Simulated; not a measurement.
# Calculations on SiH3BrCl2

**1. Relaxation**

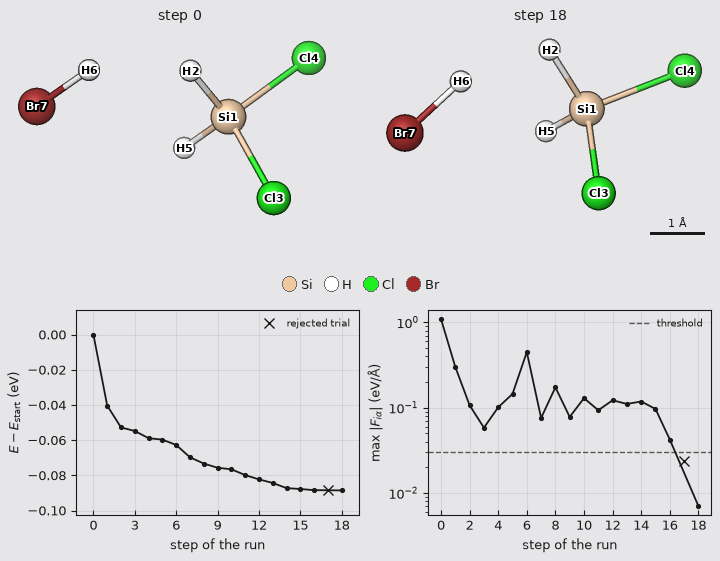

First and last geometry of a relaxation of SiH₃BrCl₂, with the history of the run. The picture is a ball-and-stick view, seen at a tilt.

The run was meant to prepare an end point of a later path (reaction) calculation, from a guessed geometry; whether the relaxed structure still is that end point isn't judged here.

All numbers below come from RKS LDA/def2-SVP. Settings: no spin polarisation; force threshold 0.03 eV/Å; at most 50 steps.

What do the curves and the structures tell?

Answer. It converged. After 17 accepted moves (18 points after the start) the energy has fallen by 0.089 eV. The largest force component goes from 1.1 to 0.0071 eV/Å. The line search rejected the trial step at point 17 of the run, counted from 0. Br7 moves most after the best rigid fit: 0.72 Å. By element the largest moves are Br 0.72 Å, Cl 0.67 Å, H 0.49 Å, Si 0.19 Å. Near-neighbour distances that change, for instance: Si1–H2 1.453 → 1.508 Å, Si1–Br7 3.612 → 3.562 Å, H6–Br7 1.480 → 1.445 Å. Among the angles between lasting bonds that change: H2–Si1–H5 115.3° → 111.7°, Cl3–Si1–Cl4 108.0° → 110.1°.

**2. Relaxation**

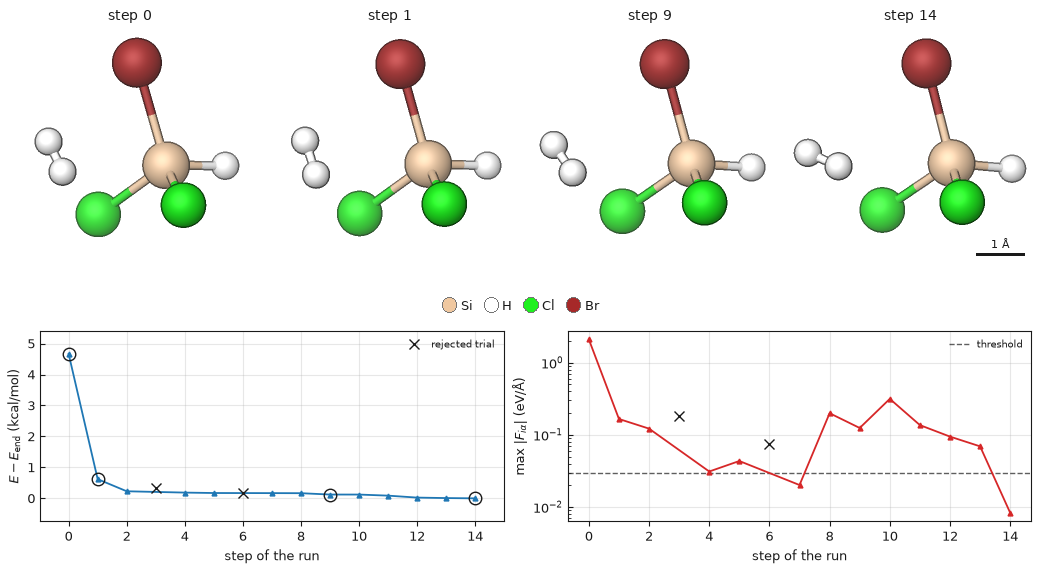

Frames of a relaxation of SiH3BrCl2, marked on the history of the run. Style: ball-and-stick. Shown at a tilt.

The run was meant to prepare an end point of a later path (reaction) calculation, from a guessed geometry; whether the relaxed structure still is that end point isn't judged here.

Theory: RKS LDA/def2-SVP.

Input
```yaml
crystal:
  periodic: [false, false, false]
  atoms:
    - { symbol: Si, position_ang: [0.379668, -0.781527, -0.153976] }
    - { symbol: H, position_ang: [-1.133627, 1.399147, 0.474065] }
    - { symbol: Cl, position_ang: [-1.062248, -0.576806, -1.5795] }
    - { symbol: Cl, position_ang: [-0.465926, -0.881192, 1.700763] }
    - { symbol: H, position_ang: [1.147223, -2.035035, -0.406399] }
    - { symbol: H, position_ang: [-0.725332, 1.931513, 0.23363] }
    - { symbol: Br, position_ang: [1.86024, 0.944001, -0.268584] }
basis:
  gaussian: { orbitals: def2-SVP }
hamiltonian:
  xc: lda
relax:
  f_tol: 0.03
  max_steps: 50
```

Run as
```bash
dft run input.yaml --threads 2 --pin off --max-ram 3072MiB --backend cpu --events-out ev --progress --plain --runs-dir out
```

### What happens along the run?

Over 12 accepted moves (14 points after the start) the energy falls by 4.67 kcal/mol. The largest force component goes from 2.1 to 0.0083 eV/Å. The line search rejected the trial steps at points 3, 6 of the run, counted from 0. The forces were under the threshold at step 7 (counted from 0), but the run went on from there. The atom that moves furthest after the best rigid fit is H6 (0.52 Å). By element the largest moves are H 0.52 Å, Br 0.25 Å, Cl 0.18 Å, Si 0.17 Å. Some distances before and after: Si1–Br7 2.277 → 2.195 Å, H2–H6 0.713 → 0.783 Å, Si1–Cl4 2.041 → 2.047 Å. Among the angles between lasting bonds that change: H5–Si1–Br7 107.1° → 109.4°. The run took 14 s on 2 threads of Intel(R) Xeon(R) Platinum 8488C (Sapphire Rapids), on a shared host, peak memory 0.17 GiB. From step 0 to 1: H2 moves most (0.20 Å), energy −4.05 kcal/mol. From step 1 to 9: H6 moves most (0.27 Å), energy −0.50 kcal/mol. From step 9 to 14: H6 moves most (0.21 Å), energy −0.12 kcal/mol.

```tsv
step	E − E(0), kcal/mol	largest force component, eV/Å	note
0	0.00	2.1049	
1	-4.05	0.1662	
2	-4.44	0.1221	
3	-4.34	0.1799	rejected
4	-4.48	0.0311	
5	-4.49	0.0435	
6	-4.49	0.0756	rejected
7	-4.50	0.0202	
8	-4.50	0.1997	
9	-4.54	0.1247	
10	-4.54	0.3158	
11	-4.58	0.1367	
12	-4.64	0.0947	
13	-4.66	0.0694	
14	-4.67	0.0083
```

Limits of the set-up: the start holds two separate molecules, 2.7 Å apart at their closest, whose relative position is a soft coordinate and is computed without a dispersion correction.

**3. Path**

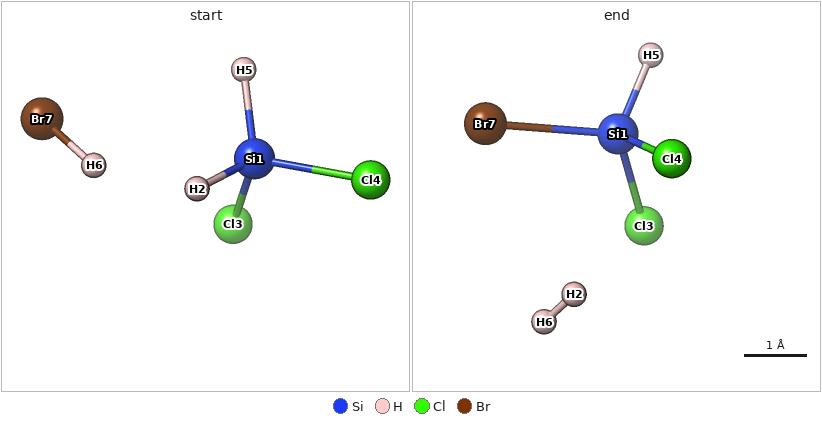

The two relaxed end points of a path for SiH3BrCl2. The picture is a ball-and-stick view, seen from a free direction.

Method: RKS LDA/def2-SVP.

Run with 5 movable images; climbing image; force threshold 0.05 eV/Å; iteration limit 60.

Start:
```xyz
7

Si   -0.3281   -0.6869    0.2847
H    -0.4742    0.7050    0.8457
Cl   -1.0833   -0.6900   -1.6143
Cl   -1.4247   -1.9364    1.4805
H     1.0990   -1.1311    0.2722
H     0.5644    1.8098   -0.1594
Br    1.6468    1.9297   -1.1093
```

End:
```xyz
7

Si    0.4520   -0.9041   -0.2336
H    -1.0610    1.6919    0.8128
Cl   -0.9527   -0.5622   -1.6735
Cl   -0.4468   -0.8640    1.6049
H     1.0716   -2.2449   -0.4436
H    -1.0710    2.2422    0.2554
Br    2.0078    0.6411   -0.3225
```

> What barrier does the band find between them, and by what path?

Forward barrier 1.01 eV, backward barrier 1.67 eV, with image 3 at the top; the reaction energy is −0.66 eV. Breaking: H6–Br7 (1.45 → 1.79 at the top → 3.52 Å), Si1–H2 (1.51 → 1.69 at the top → 3.18 Å). Forming: H2–H6 (1.82 → 0.97 at the top → 0.78 Å), Si1–Br7 (3.56 → 2.59 at the top → 2.19 Å). The band converged in 15 iterations, with a climbing image at the top. At the top, the vibrational analysis gives one imaginary mode (630i cm⁻¹), as a transition state must have.

Energies of the converged images:

```tsv
image	path (Å)	E (eV)
0	0.00	0.000
1	0.51	0.055
2	1.02	0.476
3	1.53	1.005
4	2.40	0.103
5	3.26	-0.553
6	4.12	-0.664
```

The geometry at the top of the path:

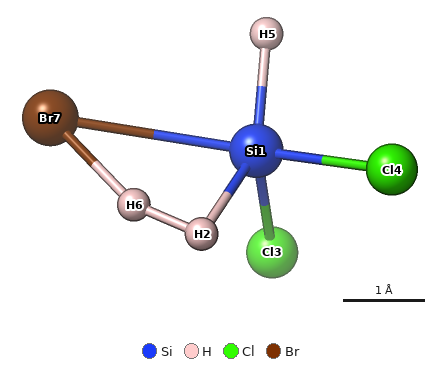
